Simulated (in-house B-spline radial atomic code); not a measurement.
The Ne²⁺ ion; electrons: [He] 2s2 2p4 (high spin). Computed with an in-house B-spline radial code: non-relativistic exchange-only LDA (Slater), spin-polarised, spherical fractional occupations, point nucleus, basis-set limit.

```
Z = 10
electrons = 8.0
configuration = [He] 2s2 2p4
hamiltonian = nr
method = lda,
spin_polarised = True
```

The run was one of a batch (task.json lists them), launched with:
```bash
python run_scf.py task.json out
```

Wanted: the number of electrons inside radius r (solid) and the radial density 4πr²ρ (dashed).

The count levels off at 8 electrons. Half of them lie within 0.606 bohr, 90 % within 1.26 bohr and 99 % within 1.99 bohr. The radial density has a minimum at 0.31 bohr, where the count stands at 2.2; this parts the shells that the density resolves.

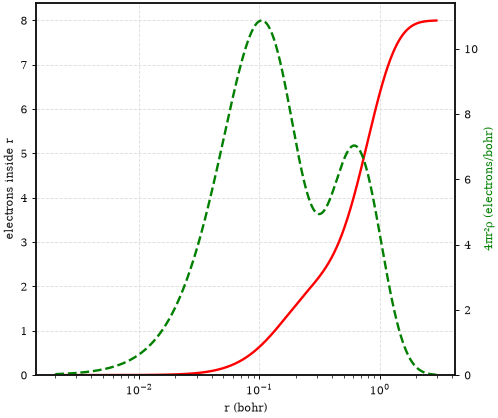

Timing: the run behind this took 0.04 s of wall time on one thread (processor not recorded).
